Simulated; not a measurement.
# Nudged elastic band of C₂H₈AlF (part 1 of 2)

The run: nudged elastic band of C₂H₈AlF. Method and program: RKS PBE0/6-31G*.

It belongs to a series of runs on one base structure; here: band between the two ends.

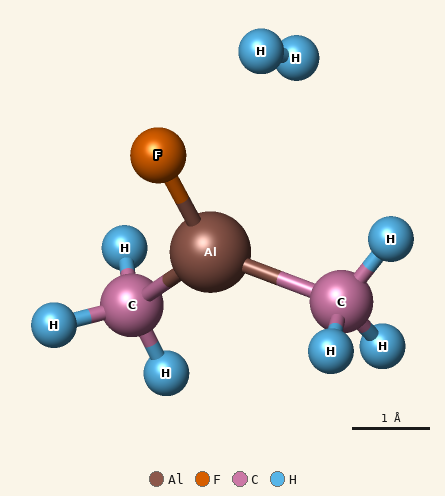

The structure as given in the input (ball-and-stick view, seen at a tilt). Sticks mark near contacts.

Input
```yaml
crystal:
  periodic: [false, false, false]
  atoms:
    - { symbol: Al, position_ang: [0.005752, -0.24335, -0.131217] }
    - { symbol: F, position_ang: [0.004113, -0.532022, 1.512816] }
    - { symbol: C, position_ang: [1.754547, -0.12147, -0.994193] }
    - { symbol: H, position_ang: [2.172636, -1.122245, -1.167191] }
    - { symbol: H, position_ang: [1.705526, 0.38004, -1.967657] }
    - { symbol: H, position_ang: [2.477363, 0.417379, -0.37029] }
    - { symbol: C, position_ang: [-1.745469, -0.108336, -0.987443] }
    - { symbol: H, position_ang: [-2.366919, -0.983902, -0.7616] }
    - { symbol: H, position_ang: [-2.29531, 0.766719, -0.617321] }
    - { symbol: H, position_ang: [-1.676577, -0.018285, -2.07738] }
    - { symbol: H, position_ang: [0.059151, 2.620878, 1.140239] }
    - { symbol: H, position_ang: [0.050987, 2.027495, 1.590937] }
basis:
  gaussian: { orbitals: "6-31G*" }
hamiltonian:
  xc: pbe0
neb:
  order_check: false
  images: 9
  f_tol: 0.05
  max_iterations: 60
  final_atoms:
    - { symbol: Al, position_ang: [0.00706702, -0.25181933, -0.04345641] }
    - { symbol: F, position_ang: [0.0177509, -0.65896712, 1.5743145] }
    - { symbol: C, position_ang: [1.74665946, -0.14921425, -0.92795151] }
    - { symbol: H, position_ang: [2.20991887, -1.14233526, -0.99377792] }
    - { symbol: H, position_ang: [1.67695918, 0.2471411, -1.94734445] }
    - { symbol: H, position_ang: [2.44618031, 0.48324312, -0.36783567] }
    - { symbol: C, position_ang: [-1.73895289, -0.02047845, -0.88938778] }
    - { symbol: H, position_ang: [-2.11623996, -0.9776589, -1.2735203] }
    - { symbol: H, position_ang: [-2.48962433, 0.3569894, -0.18563647] }
    - { symbol: H, position_ang: [-1.69471049, 0.66846063, -1.74138679] }
    - { symbol: H, position_ang: [0.03329603, 2.42910801, 0.64869455] }
    - { symbol: H, position_ang: [0.0474959, 2.09843205, 1.31698825] }
  initial_path:
    images:
      - { positions_ang: [[0.005752, -0.24335, -0.131217], [0.004113, -0.532022, 1.512816], [1.754547, -0.12147, -0.994193], [2.172636, -1.122245, -1.167191], [1.705526, 0.38004, -1.967657], [2.477363, 0.417379, -0.37029], [-1.745469, -0.108336, -0.987443], [-2.366919, -0.983902, -0.7616], [-2.29531, 0.766719, -0.617321], [-1.676577, -0.018285, -2.07738], [0.059151, 2.620878, 1.140239], [0.050987, 2.027495, 1.590937]] }
      - { positions_ang: [[0.00459141, -0.1939348, -0.10450312], [0.00348094, -0.42111891, 1.61870596], [1.74473029, -0.09857533, -0.99204037], [2.14490193, -1.10880371, -1.16258412], [1.6782158, 0.40245654, -1.96720483], [2.47706553, 0.44105829, -0.37562747], [-1.7376821, -0.08740375, -0.98631075], [-2.34703984, -0.97341779, -0.75803202], [-2.29819428, 0.78925229, -0.63069605], [-1.64232596, -0.00724875, -2.07642406], [0.06439004, 2.4511154, 1.02670447], [0.05366624, 1.88952152, 1.57771236]] }
      - { positions_ang: [[0.00343083, -0.14451959, -0.07778924], [0.00284887, -0.31021582, 1.72459593], [1.73491359, -0.07568066, -0.98988774], [2.11716786, -1.09536243, -1.15797724], [1.6509056, 0.42487308, -1.96675266], [2.47676806, 0.46473757, -0.38096494], [-1.72989521, -0.0664715, -0.9851785], [-2.32716067, -0.96293358, -0.75446404], [-2.30107855, 0.81178558, -0.64407111], [-1.60807492, 0.0037875, -2.07546811], [0.06962908, 2.2813528, 0.91316994], [0.05634547, 1.75154804, 1.56448772]] }
      - { positions_ang: [[0.00227024, -0.09510439, -0.05107537], [0.00221681, -0.19931273, 1.83048589], [1.72509688, -0.05278599, -0.98773512], [2.08943379, -1.08192114, -1.15337037], [1.6235954, 0.44728962, -1.96630049], [2.47647058, 0.48841686, -0.38630241], [-1.72210831, -0.04553925, -0.98404625], [-2.30728151, -0.95244937, -0.75089606], [-2.30396283, 0.83431887, -0.65744616], [-1.57382388, 0.01482375, -2.07451217], [0.07486812, 2.11159021, 0.79963542], [0.05902471, 1.61357455, 1.55126307]] }
      - { positions_ang: [[0.00110965, -0.04568918, -0.02436149], [0.00158475, -0.08840965, 1.93637585], [1.71528017, -0.02989132, -0.98558249], [2.06169972, -1.06847986, -1.14876349], [1.5962852, 0.46970616, -1.96584831], [2.47617311, 0.51209615, -0.39163987], [-1.71432141, -0.024607, -0.982914], [-2.28740235, -0.94196515, -0.74732808], [-2.30684711, 0.85685216, -0.67082122], [-1.53957284, 0.02586001, -2.07355622], [0.08010716, 1.94182761, 0.68610089], [0.06170395, 1.47560107, 1.53803843]] }
      - { positions_ang: [[-5.093e-05, 0.00372602, 0.00235239], [0.00095268, 0.02249344, 2.04226582], [1.70546347, -0.00699665, -0.98342986], [2.03396566, -1.05503857, -1.14415661], [1.568975, 0.4921227, -1.96539614], [2.47587564, 0.53577543, -0.39697734], [-1.70653452, -0.00367474, -0.98178175], [-2.26752318, -0.93148094, -0.74376011], [-2.30973139, 0.87938545, -0.68419627], [-1.5053218, 0.03689626, -2.07260028], [0.08534619, 1.77206501, 0.57256636], [0.06438318, 1.33762759, 1.52481379]] }
      - { positions_ang: [[0.00137266, -0.04738305, -0.00680937], [0.00431233, -0.11379867, 1.94867555], [1.71370267, -0.03544017, -0.97233419], [2.0691563, -1.07249791, -1.11408087], [1.59057184, 0.44312638, -1.9617858], [2.46993657, 0.52526897, -0.39114901], [-1.71301819, -0.00703548, -0.96330296], [-2.23726654, -0.94071654, -0.84971215], [-2.34570997, 0.77490624, -0.58448431], [-1.54319954, 0.16320913, -2.00635758], [0.07493616, 1.90347361, 0.587792], [0.06100573, 1.48978848, 1.48324868]] }
      - { positions_ang: [[0.00279625, -0.09849212, -0.01597113], [0.00767197, -0.25009078, 1.85508529], [1.72194187, -0.06388369, -0.96123852], [2.10434694, -1.08995725, -1.08400513], [1.61216867, 0.39413006, -1.95817546], [2.46399751, 0.51476251, -0.38532067], [-1.71950187, -0.01039622, -0.94482416], [-2.20700989, -0.94995213, -0.95566418], [-2.38168856, 0.67042703, -0.48477235], [-1.58107728, 0.28952201, -1.94011488], [0.06452613, 2.03488221, 0.60301764], [0.05762827, 1.64194938, 1.44168357]] }
      - { positions_ang: [[0.00421984, -0.14960119, -0.02513289], [0.01103162, -0.38638289, 1.76149502], [1.73018107, -0.09232721, -0.95014285], [2.13953758, -1.10741659, -1.05392939], [1.63376551, 0.34513374, -1.95456513], [2.45805844, 0.50425605, -0.37949234], [-1.72598554, -0.01375697, -0.92634537], [-2.17675325, -0.95918772, -1.06161622], [-2.41766715, 0.56594782, -0.38506039], [-1.61895502, 0.41583488, -1.87387219], [0.05411609, 2.16629081, 0.61824327], [0.05425081, 1.79411027, 1.40011847]] }
      - { positions_ang: [[0.00564343, -0.20071026, -0.03429465], [0.01439126, -0.52267501, 1.66790476], [1.73842026, -0.12077073, -0.93904718], [2.17472823, -1.12487592, -1.02385366], [1.65536234, 0.29613742, -1.95095479], [2.45211937, 0.49374958, -0.373664], [-1.73246922, -0.01711771, -0.90786657], [-2.1464966, -0.96842331, -1.16756826], [-2.45364574, 0.46146861, -0.28534843], [-1.65683276, 0.54214776, -1.80762949], [0.04370606, 2.29769941, 0.63346891], [0.05087335, 1.94627116, 1.35855336]] }
      - { positions_ang: [[0.00706702, -0.25181933, -0.04345641], [0.0177509, -0.65896712, 1.5743145], [1.74665946, -0.14921425, -0.92795151], [2.20991887, -1.14233526, -0.99377792], [1.67695918, 0.2471411, -1.94734445], [2.44618031, 0.48324312, -0.36783567], [-1.73895289, -0.02047845, -0.88938778], [-2.11623996, -0.9776589, -1.2735203], [-2.48962433, 0.3569894, -0.18563647], [-1.69471049, 0.66846063, -1.74138679], [0.03329603, 2.42910801, 0.64869455], [0.0474959, 2.09843205, 1.31698825]] }
```

Run on 1 thread of Arm Neoverse V1, 24 GiB of memory available, shared host.

Launch command:
```bash
dft run input.yaml --threads 1 --pin off --max-ram 2048MiB --backend cpu --events-out ev --progress --plain --runs-dir out
```

Output
```
Engine: dft, aarch64-unknown-linux-gnu
Functional definition: PBE0
  parameter a = 0.25
  parameter kappa = 0.804
  parameter beta = 0.06672455060314922
  exchange = (1 - a)*pbe_x(kappa = kappa, mu = beta*pi^2/3) + a*exact_x
  correlation = pbe_c(beta = beta)
911 factors; integrals over basis functions are off by at most 4.3e-4 eV
mean field evaluation 1: about -11502.5235 eV, gradient 6.3e1 eV
mean field evaluation 2: about -11499.7301 eV, gradient 7.3e1 eV
mean field evaluation 4: about -11510.9367 eV, gradient 1.9e0 eV
mean field evaluation 8: about -11510.9495 eV, gradient 1.9e-2 eV
mean field -11510.94948986 eV, -423.0195913505 hartree, gradient 4.0e-5 eV, S^2 0.000000; 0 other end points of the search recorded, 0 dependent functions left out
the calculation of the forces begins
reference -11510.94952218 eV, -423.0195925385 hartree; 21, 21 occupied and 59, 59 virtual orbitals, 911 factors
911 factors; integrals over basis functions are off by at most 4.1e-4 eV
mean field evaluation 16: about -11499.7027 eV, gradient 7.3e1 eV
mean field -11510.94962281 eV, -423.0195962362 hartree, gradient 6.2e-6 eV, S^2 0.000000; 0 other end points of the search recorded, 0 dependent functions left out
[... from here on the field's lines of each further geometry are left out, up to the last ...]
NEB iter   1: max|band force component| = 3.183e0 eV/Å  barrier→ = 1.8614 eV  barrier← = 1.8615 eV  Δτ_max = 0.2000 Å  (262 SCF iters)
NEB iter   2: max|band force component| = 2.340e0 eV/Å  barrier→ = 1.0645 eV  barrier← = 1.0646 eV  Δτ_max = 0.2000 Å  (236 SCF iters)
NEB iter   3: max|band force component| = 3.731e0 eV/Å  barrier→ = 0.6616 eV  barrier← = 0.6617 eV  Δτ_max = 0.1000 Å  (238 SCF iters)
NEB iter   4: max|band force component| = 1.412e0 eV/Å  barrier→ = 0.4153 eV  barrier← = 0.4154 eV  Δτ_max = 0.1962 Å  (207 SCF iters)
NEB iter   5: max|band force component| = 1.771e0 eV/Å  barrier→ = 0.1982 eV  barrier← = 0.1983 eV  Δτ_max = 0.1001 Å  (218 SCF iters)
NEB iter   6: max|band force component| = 1.127e0 eV/Å  barrier→ = 0.0923 eV  barrier← = 0.0925 eV  Δτ_max = 0.1001 Å  (208 SCF iters)
NEB iter   7: max|band force component| = 3.007e-1 eV/Å  barrier→ = 0.0559 eV  barrier← = 0.0560 eV  CI = image 5  Δτ_max = 0.1257 Å  (208 SCF iters)
NEB iter   8: max|band force component| = 1.749e-1 eV/Å  barrier→ = 0.0279 eV  barrier← = 0.0280 eV  CI = image 5  Δτ_max = 0.1999 Å  (192 SCF iters)
NEB iter   9: max|band force component| = 2.650e0 eV/Å  barrier→ = 0.3244 eV  barrier← = 0.3245 eV  CI = image 4  Δτ_max = 0.1010 Å  (203 SCF iters)
NEB iter  10: max|band force component| = 2.205e0 eV/Å  barrier→ = 0.2079 eV  barrier← = 0.2080 eV  CI = image 4  Δτ_max = 0.2000 Å  (205 SCF iters)
NEB iter  11: max|band force component| = 4.741e-1 eV/Å  barrier→ = 0.0166 eV  barrier← = 0.0167 eV  CI = image 4  Δτ_max = 0.0854 Å  (203 SCF iters)
NEB iter  12: max|band force component| = 1.924e-1 eV/Å  barrier→ = 0.0051 eV  barrier← = 0.0053 eV  CI = image 4  Δτ_max = 0.1657 Å  (199 SCF iters)
NEB iter  13: max|band force component| = 2.280e-1 eV/Å  barrier→ = 0.0034 eV  barrier← = 0.0035 eV  CI = image 4  Δτ_max = 0.0836 Å  (195 SCF iters)
NEB iter  14: max|band force component| = 1.095e-1 eV/Å  barrier→ = 0.0010 eV  barrier← = 0.0011 eV  CI = image 5  Δτ_max = 0.0506 Å  (200 SCF iters)
NEB iter  15: max|band force component| = 7.899e-2 eV/Å  barrier→ = 0.0010 eV  barrier← = 0.0012 eV  CI = image 6  Δτ_max = 0.1657 Å  (194 SCF iters)
NEB iter  16: max|band force component| = 1.601e-1 eV/Å  barrier→ = 0.0022 eV  barrier← = 0.0023 eV  CI = image 5  Δτ_max = 0.0637 Å  (195 SCF iters)
NEB iter  17: max|band force component| = 1.237e-1 eV/Å  barrier→ = 0.0014 eV  barrier← = 0.0015 eV  CI = image 8  Δτ_max = 0.0836 Å  (192 SCF iters)
NEB iter  18: max|band force component| = 9.388e-2 eV/Å  barrier→ = 0.0012 eV  barrier← = 0.0013 eV  CI = image 5  Δτ_max = 0.0376 Å  (200 SCF iters)
NEB iter  19: max|band force component| = 7.382e-2 eV/Å  barrier→ = 0.0003 eV  barrier← = 0.0004 eV  CI = image 4  Δτ_max = 0.0828 Å  (194 SCF iters)
NEB iter  20: max|band force component| = 6.309e-2 eV/Å  barrier→ = 0.0001 eV  barrier← = 0.0002 eV  CI = image 1  Δτ_max = 0.0835 Å  (189 SCF iters)
NEB iter  21: max|band force component| = 7.576e-2 eV/Å  barrier→ = 0.0005 eV  barrier← = 0.0007 eV  CI = image 5  Δτ_max = 0.0418 Å  (195 SCF iters)
NEB iter  22: max|band force component| = 2.116e-2 eV/Å  barrier→ = 0.0004 eV  barrier← = 0.0006 eV  CI = image 5  Δτ_max = 0.0646 Å  (194 SCF iters)
NEB iter  23: max|band force component| = 2.466e-1 eV/Å  barrier→ = 0.0000 eV  barrier← = 0.0002 eV  CI = image 2  Δτ_max = 0.0836 Å  (23 SCF iters)
the calculation of the forces begins
reference -11510.94989510 eV, -423.0196062428 hartree; 21, 21 occupied and 59, 59 virtual orbitals, 911 factors
911 factors; integrals over basis functions are off by at most 4.1e-4 eV
mean field evaluation 1376: about -11510.9495 eV, gradient 4.1e-3 eV
mean field -11510.94945969 eV, -423.0195902418 hartree, gradient 6.8e-6 eV, S^2 0.000000; 1 other end points of the search recorded, 0 dependent functions left out
the calculation of the forces begins
reference -11510.94949219 eV, -423.0195914362 hartree; 21, 21 occupied and 59, 59 virtual orbitals, 911 factors
NEB iter  24: max|band force component| = 2.870e-2 eV/Å  barrier→ = 0.0000 eV  barrier← = 0.0002 eV  CI = image 2  Δτ_max = 0.0000 Å  (415 SCF iters)
```

The PBE0/6-31G* path search behind this (12 atoms in its input) took 12 min on one thread of Arm Neoverse V1. The machine was shared with other jobs. The program was a development build.
